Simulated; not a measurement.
# Elastic response of random alloy of the diamond Si-Ge line, x = 0.25 (64 atoms)

Aim: relax random alloy of the diamond Si-Ge line, x = 0.25 (64 atoms), then change its volume and shape to read moduli from the stress.

Main program and level: unnamed code; Kohn-Sham DFT, PBE, PAW (set soft_2), plane waves.

## 1. Set-up

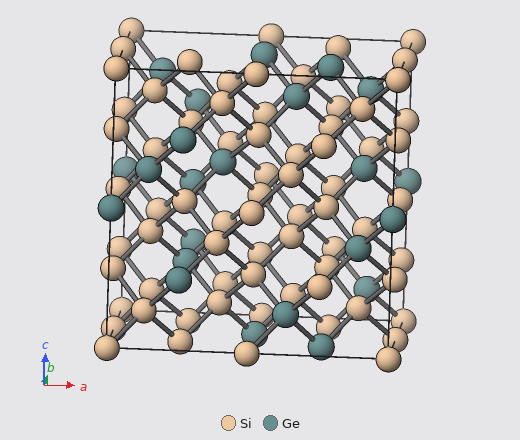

Start, viewed slightly off an axis; silicon light orange, germanium teal. Bonds to atoms that aren't drawn are left out. Some periodic images of atoms are drawn too.

The cell holds 64 atoms: 48 Si and 16 Ge. Its edges and angles: a = 11.084 Å, b = 11.084 Å, c = 11.084 Å, α = 90.0°, β = 90.0°, γ = 90.0°. It derives from Si (diamond Si-Ge) and Ge, repeated 2×2×2. Diamond Si-Ge: 64 atoms, 16 of 64 Si sites given to Ge at random, cell and internal coordinates interpolated linearly between the end members (Vegard's rule); not relaxed, displaced by a Gaussian of 0.02 Å. Lattice constants are starting values near those of PBE.

What the set-up can't give: Sampling is at Γ alone.

## 2. Single point at the start

The forces at the start show how far the geometry lies from a minimum of this functional.

Contents of input.yaml:

```yaml
crystal:
  lattice:
    - [11.0835, 0.0, 0.0]
    - [0.0, 11.0835, 0.0]
    - [0.0, 0.0, 11.0835]
  atoms:
    - { symbol: Si, position: [0.00293, 0.9989, 0.99905] }
    - { symbol: Si, position: [0.12306, 0.12656, 0.12085] }
    - { symbol: Si, position: [0.00315, 0.24863, 0.25058] }
    - { symbol: Si, position: [0.12455, 0.37764, 0.37128] }
    - { symbol: Ge, position: [0.24942, 0.99931, 0.25205] }
    - { symbol: Si, position: [0.37302, 0.12469, 0.37342] }
    - { symbol: Si, position: [0.25008, 0.25105, 0.99801] }
    - { symbol: Si, position: [0.37707, 0.37663, 0.12591] }
    - { symbol: Ge, position: [0.00163, 0.99877, 0.49978] }
    - { symbol: Ge, position: [0.12331, 0.12452, 0.62596] }
    - { symbol: Si, position: [0.99875, 0.24928, 0.74876] }
    - { symbol: Si, position: [0.12347, 0.37379, 0.87498] }
    - { symbol: Ge, position: [0.24798, 0.00042, 0.753] }
    - { symbol: Si, position: [0.37634, 0.12465, 0.8734] }
    - { symbol: Si, position: [0.24865, 0.25305, 0.50009] }
    - { symbol: Ge, position: [0.37385, 0.37534, 0.62879] }
    - { symbol: Si, position: [0.00022, 0.50111, 0.00054] }
    - { symbol: Si, position: [0.12436, 0.62294, 0.12437] }
    - { symbol: Si, position: [0.99962, 0.75106, 0.25151] }
    - { symbol: Si, position: [0.12668, 0.87552, 0.3766] }
    - { symbol: Ge, position: [0.24864, 0.50226, 0.25093] }
    - { symbol: Si, position: [0.37446, 0.62588, 0.37486] }
    - { symbol: Si, position: [0.25204, 0.75274, 0.00394] }
    - { symbol: Si, position: [0.37248, 0.87239, 0.12409] }
    - { symbol: Si, position: [0.00029, 0.50158, 0.50057] }
    - { symbol: Si, position: [0.12135, 0.62445, 0.62649] }
    - { symbol: Si, position: [0.00042, 0.75138, 0.7496] }
    - { symbol: Ge, position: [0.12464, 0.87534, 0.87574] }
    - { symbol: Si, position: [0.25036, 0.50021, 0.74879] }
    - { symbol: Si, position: [0.37568, 0.62522, 0.87704] }
    - { symbol: Ge, position: [0.25216, 0.75033, 0.49932] }
    - { symbol: Si, position: [0.37385, 0.87576, 0.62514] }
    - { symbol: Si, position: [0.49938, 8.0e-05, 0.99888] }
    - { symbol: Ge, position: [0.62626, 0.12419, 0.12721] }
    - { symbol: Si, position: [0.50073, 0.25107, 0.24802] }
    - { symbol: Si, position: [0.62531, 0.37634, 0.37328] }
    - { symbol: Si, position: [0.74952, 6.0e-05, 0.24752] }
    - { symbol: Ge, position: [0.87557, 0.12653, 0.37345] }
    - { symbol: Ge, position: [0.75063, 0.24763, 0.99993] }
    - { symbol: Si, position: [0.87208, 0.37702, 0.12574] }
    - { symbol: Si, position: [0.49996, 0.9986, 0.5023] }
    - { symbol: Si, position: [0.62855, 0.12165, 0.62723] }
    - { symbol: Si, position: [0.50294, 0.25061, 0.74784] }
    - { symbol: Ge, position: [0.62656, 0.37467, 0.87391] }
    - { symbol: Si, position: [0.74778, 0.00099, 0.75143] }
    - { symbol: Si, position: [0.87387, 0.12594, 0.87294] }
    - { symbol: Si, position: [0.75145, 0.25008, 0.49966] }
    - { symbol: Ge, position: [0.87482, 0.37657, 0.62635] }
    - { symbol: Ge, position: [0.50096, 0.50025, 0.00014] }
    - { symbol: Si, position: [0.62612, 0.62542, 0.12623] }
    - { symbol: Si, position: [0.49944, 0.74561, 0.25187] }
    - { symbol: Si, position: [0.62895, 0.8758, 0.37482] }
    - { symbol: Si, position: [0.74975, 0.49979, 0.25003] }
    - { symbol: Si, position: [0.87298, 0.62407, 0.3732] }
    - { symbol: Si, position: [0.75045, 0.74946, 0.00089] }
    - { symbol: Ge, position: [0.87468, 0.87678, 0.12539] }
    - { symbol: Si, position: [0.50395, 0.49658, 0.49883] }
    - { symbol: Si, position: [0.62663, 0.62956, 0.62455] }
    - { symbol: Si, position: [0.50008, 0.74959, 0.7524] }
    - { symbol: Si, position: [0.62448, 0.87623, 0.87442] }
    - { symbol: Si, position: [0.7477, 0.50057, 0.75091] }
    - { symbol: Ge, position: [0.87733, 0.6248, 0.87389] }
    - { symbol: Si, position: [0.75102, 0.75043, 0.50051] }
    - { symbol: Si, position: [0.87487, 0.87709, 0.62567] }
kpoints:
  mp_grid: { grid: [1, 1, 1] }
hamiltonian:
  xc: pbe
scf:
  occupations: { method: fermi_dirac, width: 0.025 }
output:
  forces: true
```

Launch:

```console
$ dft run input.yaml --threads 4 --pin off --max-ram 8192MiB --backend cpu --events-out ev --progress --plain --runs-dir out
```

Numbers of over 12 decimals in the logs are rounded to 6 here.

The program printed:

```text
[...]
Pseudopotentials: kind: paw
Pseudopotential: Si, paw, valence charge 4, recommended cutoff 420 eV (normal), Si.paw
Pseudopotential: Ge, paw, valence charge 14, recommended cutoff 420 eV (normal), Ge.paw
[...]
Crystal: 64 atoms, lattice volume = 1361.541 Å³
Basis set: ecut = 420 eV, 26745 PW (Γ), exchange–correlation on 150×150×150 points (8 copies of the dense FFT grid, shifted against one another)
Bands: 272, of which v1, the nominal top of the filled ones, is band 208 counted from 1 (207 counted from 0)
Symmetry: 1 space group operations
Space group: P1 (ITA 1), of the structure as read, at distance tolerance 1.1e-4 Å
k-points: 1
[...]
Initial density: superposition of atomic densities (neutral atoms: chi_scale 0, normalization atom), corrected by the library's trained network
Initial wavefunctions: pseudopotential atomic-orbital guess
[...]
SCF iter   1: F=—  HF=-99229.906169 eV  |F-HF|=—  |Δ(HF+E_count)|=         —  Δρ=1.84e-3  dr2=6.95e-2  ethr=1.77e-3  ⟨swp⟩=7.0  Hψ=1204  notcnv=0  defer=19
preconditioner: auto → Resta (q_TF=auto, 2.239 Å⁻¹)  ε∞=5.1  [insulator: Δε(μ)=0.659 eV  Ē_g=7.910 eV  σ=0.025 eV  W_gap=1.00  n_scr=250 (ndim 8)  ℏωp=16.1 eV  f_vac=0.000  D(μ)=0.00/eV (n_scr^D=0)  ε∞_Penn≈5.1]
SCF iter   2: F=—  HF=-99229.890465 eV  |F-HF|=—  |Δ(HF+E_count)|=   1.57e-2  Δρ=1.13e-3  dr2=2.67e-2  ethr=1.67e-5  ⟨swp⟩=2.0  Hψ=527  notcnv=0  defer=48
SCF iter   3: F=—  HF=-99229.890901 eV  |F-HF|=—  |Δ(HF+E_count)|=   4.36e-4  Δρ=6.55e-4  dr2=5.43e-3  ethr=6.43e-6  ⟨swp⟩=2.0  Hψ=441  notcnv=0  defer=17
automatic band count: iteration 3 solves 241 bands in place of 272: the levels show a gap, and the empty bands left out lie too high to hold charge; the band table lists the bands solved (type scf.n_extra_bands for more)
SCF iter   4: F=—  HF=-99229.886315 eV  |F-HF|=—  |Δ(HF+E_count)|=   4.59e-3  Δρ=2.04e-4  dr2=4.99e-4  ethr=1.31e-6  ⟨swp⟩=2.0  Hψ=432  notcnv=0  defer=17
SCF iter   5: F=—  HF=-99229.886580 eV  |F-HF|=—  |Δ(HF+E_count)|=   2.64e-4  Δρ=5.72e-5  dr2=4.95e-5  ethr=1.20e-7  ⟨swp⟩=2.0  Hψ=432  notcnv=0  defer=17
SCF iter   6: F=—  HF=-99229.885989 eV  |F-HF|=—  |Δ(HF+E_count)|=   5.91e-4  Δρ=1.26e-5  dr2=1.91e-6  ethr=1.19e-8  ⟨swp⟩=2.0  Hψ=432  notcnv=0  defer=17
SCF iter   7: F=—  HF=-99229.885992 eV  |F-HF|=—  |Δ(HF+E_count)|=   3.41e-6  Δρ=3.44e-6  dr2=1.94e-7  ethr=4.59e-10  ⟨swp⟩=2.0  Hψ=432  notcnv=0  defer=17
SCF iter   8: F=-99229.885992 eV  HF=-99229.885992 eV  |F-HF|=1.46e-8  |Δ(HF+E_count)|=   5.13e-8  Δρ=1.39e-6  dr2=2.02e-8  ethr=2.40e-11  ⟨swp⟩=4.0  Hψ=782  notcnv=0
SCF 1 converged in 8 iterations: F = -99229.885992 eV  dr2 = 2.02e-8
[...]
SCF converged after 8 iterations
Free energy (F): -99229.885992 eV
Harris-Foulkes:  -99229.885992 eV  (|F-HF|=1.46e-8)
Internal energy: -99229.885987 eV  (E = F + TS)
E sigma→0 (E₀):  -99229.885990 eV
Entropy (-TS):   -0.000005 eV (-0.000 meV/atom)
Fermi energy:    6.968938 eV
--- Per-component energies (eV) ---
[...]
Σ components = -99229.885992   (vs F -99229.885992, Δ=0.00e0)
--- Forces (eV/Å), atoms counted from 1 ---
  atom   1  Si    -0.67289700     0.73950677    -0.06340889
  atom   2  Si     0.28189604     0.02501842     0.17987450
  atom   3  Si    -0.23777342     0.62463814    -0.62754977
  atom   4  Si    -0.21510286    -0.42511656     0.81372839
[...]
atom  64  Si    -0.24408041    -0.36864978     0.23706261
  max |Σ_I F_I| component: 2.12e-6 eV/Å
```

The job ended after 7.1 s (4 threads of Arm Neoverse V2, shared host; peak memory 1.3 GiB; 27 s of CPU time).

The r.m.s. force at the start is 0.36 eV/Å.

## 3. Cell and atoms relaxed

The cell is relaxed with the atoms, since the starting lattice needn't suit this functional.

Contents of input.yaml:

```yaml
crystal:
  lattice:
    - [11.0835, 0.0, 0.0]
    - [0.0, 11.0835, 0.0]
    - [0.0, 0.0, 11.0835]
  atoms:
    [... the 64 atom lines of step 2 ...]
kpoints:
  mp_grid: { grid: [1, 1, 1] }
hamiltonian:
  xc: pbe
scf:
  occupations: { method: fermi_dirac, width: 0.025 }
output:
  forces: true
relax:
  f_tol: 0.05
  max_steps: 150
  cell: {}
```

The program printed:

```text
[...]
Crystal: 64 atoms, lattice volume = 1361.541 Å³
Basis set: ecut = 420 eV, 26745 PW (Γ), exchange–correlation on 150×150×150 points (8 copies of the dense FFT grid, shifted against one another)
Bands: 272, of which v1, the nominal top of the filled ones, is band 208 counted from 1 (207 counted from 0)
Symmetry: 1 space group operations
[...]
k-points: 1
[...]
SCF iter   1: F=—  HF=-99229.906169 eV  |F-HF|=—  |Δ(HF+E_count)|=         —  Δρ=1.84e-3  dr2=6.95e-2  ethr=1.77e-3  ⟨swp⟩=7.0  Hψ=1204  notcnv=0  defer=19
[...]
SCF iter   7: F=—  HF=-99229.885992 eV  |F-HF|=—  |Δ(HF+E_count)|=   3.62e-6  Δρ=3.58e-6  dr2=2.06e-7  ethr=4.12e-10  ⟨swp⟩=2.0  Hψ=432  notcnv=0  defer=48
SCF iter   8: F=-99229.885992 eV  HF=-99229.885992 eV  |F-HF|=8.27e-9  |Δ(HF+E_count)|=   3.49e-9  Δρ=1.40e-6  dr2=1.93e-8  ethr=2.40e-11  ⟨swp⟩=4.0  Hψ=886  notcnv=0
SCF 1 converged in 8 iterations: F = -99229.885992 eV  dr2 = 1.93e-8
[...]
relax step   1: F+E_penalty+E_count = -99229.88599227 eV  Δ(F+E_penalty+E_count) = +0.000e0 eV  max|allowed force component| = 9.026e-1 eV/Å  Δτ_max = 0.0000 Å  P = +0.307 GPa  Ω = 1361.541 Å³  (8 SCF iters, dr2 threshold 1.00e-7 eV, accepted)
[...]
relax step   2: F+E_penalty+E_count = -99230.69989859 eV  Δ(F+E_penalty+E_count) = -8.139e-1 eV  max|allowed force component| = 2.108e-1 eV/Å  Δτ_max = 0.0814 Å  P = +0.069 GPa  Ω = 1363.450 Å³  energy of the carried Pulay correction = -2.464e-4 eV  (6 SCF iters, dr2 threshold 6.40e-6 eV, accepted)
[...]
relax step   3: F+E_penalty+E_count = -99230.74402493 eV  Δ(F+E_penalty+E_count) = -4.413e-2 eV  max|allowed force component| = 1.056e-2 eV/Å  Δτ_max = 0.0228 Å  P = -0.009 GPa  Ω = 1364.842 Å³  energy of the carried Pulay correction = -4.259e-4 eV  (5 SCF iters, dr2 threshold 2.78e-6 eV, accepted)
[...]
relax step   4: F+E_penalty+E_count = -99230.74402136 eV  Δ(F+E_penalty+E_count) = +3.576e-6 eV  max|allowed force component| = 1.063e-2 eV/Å  Δτ_max = 0.0000 Å  P = -0.009 GPa  Ω = 1364.842 Å³  stress off target by 2.00e-2 GPa  SCF on the basis re-selected at this cell (its energy is not comparable with the rows above)  (6 SCF iters)
basis re-selected at this cell: Δ(F+E_penalty+E_count) = +3.576e-6 eV, ΔP = +0.001 GPa vs the last step (what re-selecting the basis moved, of the pressure what is left beyond the Pulay correction that the steps carried, after the strain that the cell walked since its last selection, [...]
SCF converged after 6 iterations
Free energy (F): -99230.744021 eV
[...]
Internal energy: -99230.744015 eV  (E = F + TS)
E sigma→0 (E₀):  -99230.744018 eV
Entropy (-TS):   -0.000007 eV (-0.000 meV/atom)
Fermi energy:    6.911939 eV
[...]
Σ components = -99230.744021   (vs F -99230.744021, Δ=0.00e0)
--- Forces (eV/Å), atoms counted from 1 ---
  atom   1  Si    -0.00601909     0.00929383    -0.00076972
  atom   2  Si     0.00029321    -0.00257202     0.00025805
  atom   3  Si    -0.00124067    -0.00395416    -0.00402933
  atom   4  Si    -0.00285104     0.00318594     0.00114983
[...]
atom  64  Si    -0.00164179     0.00276226     0.00329685
  max |Σ_I F_I| component: 2.46e-6 eV/Å
--- Stress (GPa, compression-positive) ---
       -0.019455      -0.002779       0.002144
       -0.002779      -0.001609      -0.004805
        0.002144      -0.004805      -0.004598
  P = ⅓ Tr σ = -0.0086 GPa (-0.086 kbar)
--- Relaxed structure (3 steps of the walk, 3 accepted, 1 SCFs on fresh bases) ---
  F+E_penalty+E_count = -99230.74402136 eV   max|allowed force component| = 1.063e-2 eV/Å   (the final SCF, on the basis selected at the relaxed cell)
  cell:  # Å, volume = 1364.8422 Å³
    - [11.094314, 0.000759482, -0.000343812]
    - [0.000759482, 11.091226, 0.00127628]
    - [-0.000343812, 0.00127628, 11.091811]
  atoms:
    - { symbol: Si, position: [-2.436290508282962e-5, 1.003208, 1.000216] }
    - { symbol: Si, position: [0.123831, 0.128552, 0.122657] }
    - { symbol: Si, position: [0.00154381, 0.253058, 0.248612] }
    - { symbol: Si, position: [0.123863, 0.374574, 0.375687] }
[...]
- { symbol: Si, position: [0.871798, 0.872089, 0.626640] }
```

The job ended after 28 s (4 threads; peak memory 1.4 GiB).

The relaxation converged after 3 steps, with a largest force component of 0.011 eV/Å.

## 4. Single point at the relaxed geometry

One more single point at the end of the walk gives the fuller output and checks the residual forces.

Contents of input.yaml:

```yaml
crystal:
  lattice:
    - [11.09431, 0.00076, -0.00034]
    - [0.00076, 11.09123, 0.00128]
    - [-0.00034, 0.00128, 11.09181]
  atoms:
    - { symbol: Si, position: [0.99998, 0.00321, 0.00022] }
    - { symbol: Si, position: [0.12383, 0.12855, 0.12266] }
    - { symbol: Si, position: [0.00154, 0.25306, 0.24861] }
    - { symbol: Si, position: [0.12386, 0.37457, 0.37569] }
    - { symbol: Ge, position: [0.25035, 0.00037, 0.24866] }
    - { symbol: Si, position: [0.37653, 0.12657, 0.37704] }
    [... 52 atom lines left out ...]
    - { symbol: Si, position: [0.50089, 0.75002, 0.7494] }
    - { symbol: Si, position: [0.62416, 0.87492, 0.87439] }
    - { symbol: Si, position: [0.74791, 0.50313, 0.74658] }
    - { symbol: Ge, position: [0.87388, 0.62481, 0.87533] }
    - { symbol: Si, position: [0.74962, 0.74957, 0.49986] }
    - { symbol: Si, position: [0.8718, 0.87209, 0.62664] }
kpoints:
  mp_grid: { grid: [1, 1, 1] }
hamiltonian:
  xc: pbe
scf:
  occupations: { method: fermi_dirac, width: 0.025 }
output:
  forces: true
  stress: true
  populations: intrinsic
  dos:
    method: { smearing: { sigma: 0.08 } }
    de: 0.1
    projected: { site_lists: { Ge: [Ge], Si: [Si] } }
  eigenvalues: true
  write_density: true
  write_potential: true
  volumetric_format: npy
  elf: true
```

The program printed:

```text
[...]
Crystal: 64 atoms, lattice volume = 1364.842 Å³
Basis set: ecut = 420 eV, 26745 PW (Γ), exchange–correlation on 150×150×150 points (8 copies of the dense FFT grid, shifted against one another)
Bands: 272, of which v1, the nominal top of the filled ones, is band 208 counted from 1 (207 counted from 0)
Symmetry: 1 space group operations
[...]
k-points: 1
[...]
SCF iter   1: F=—  HF=-99230.763098 eV  |F-HF|=—  |Δ(HF+E_count)|=         —  Δρ=1.84e-3  dr2=7.23e-2  ethr=1.77e-3  ⟨swp⟩=7.0  Hψ=1183  notcnv=0  defer=18
[...]
SCF iter   8: F=-99230.744020 eV  HF=-99230.744020 eV  |F-HF|=2.47e-9  |Δ(HF+E_count)|=   1.15e-8  Δρ=1.20e-6  dr2=1.61e-8  ethr=2.40e-11  ⟨swp⟩=21.0  Hψ=2564  notcnv=0
SCF 1 converged in 8 iterations: F = -99230.744020 eV  dr2 = 1.61e-8
[...]
SCF converged after 8 iterations
Free energy (F): -99230.744020 eV
[...]
Internal energy: -99230.744013 eV  (E = F + TS)
E sigma→0 (E₀):  -99230.744017 eV
Entropy (-TS):   -0.000007 eV (-0.000 meV/atom)
Fermi energy:    6.911940 eV
[...]
--- Forces (eV/Å), atoms counted from 1 ---
  atom   1  Si    -0.00653309     0.00893538    -0.00133407
  atom   2  Si     0.00073107    -0.00198171     0.00014855
  atom   3  Si    -0.00105810    -0.00412063    -0.00386918
  atom   4  Si    -0.00246705     0.00357656     0.00042439
  atom   5  Ge     0.00027955     0.00897164    -0.00682068
  atom   6  Si     0.00191629    -0.00326697    -0.00145064
  atom   7  Si    -0.00508289    -0.00032720    -0.00229643
  atom   8  Si     0.00212461    -0.00845909     0.00066858
  atom   9  Ge    -0.00226284     0.00271795    -0.00602538
  atom  10  Ge     0.00210174     0.00081624     0.00156995
  atom  11  Si    -0.00104846    -0.00433281     0.00563588
  atom  12  Si     0.00156001     0.00090337     0.00292177
  atom  13  Ge    -0.00164969    -0.00648934    -0.00078380
  atom  14  Si    -0.00509209    -0.00000853     0.00415631
[...]
atom  63  Si     0.00582527    -0.00215685     0.00011522
  atom  64  Si    -0.00169621     0.00284116     0.00324567
  max |Σ_I F_I| component: 1.97e-6 eV/Å
--- Stress (GPa, compression-positive) ---
       -0.019385      -0.002418       0.002195
       -0.002418      -0.001606      -0.005037
        0.002195      -0.005037      -0.004575
  P = ⅓ Tr σ = -0.0085 GPa (-0.085 kbar)
--- Band table (eV) ---
[...]
--- intrinsic populations: 64 sites ---
  site symbol       q [e]
     0     Si      3.9591
     1     Si      3.9788
     2     Si      3.9755
[...]
63     Si      3.9824
  spilling = -0.000000 (of n_electrons = 416.000000)
```

Wall time 13 s (4 threads); peak memory 1.4 GiB; 51 s of CPU time.

The run gave:

```yaml
free_energy: -99230.7440 eV
free_energy_per_atom: -1550.4804 eV/atom
scf_cycles: 8
pressure: -0.008522 GPa
r_m_s_force_component: 0.00406 eV/Å
longest_force: 0.01177 eV/Å
fermi_energy: 6.912 eV
spacing_of_highest_filled_and_lowest_empty_level: 0.6467 eV
```

[end of part 1 of 3]

[Logs are printed without paths, hosts, clocks, repeated set-up lines and the standing remarks that a program may print on its own settings, such as how far it seeks lower states.]

[Hosts, paths, dates, database ids (printed as entryN), source tags and the programs' standing remarks are cut or masked in the printed files.]
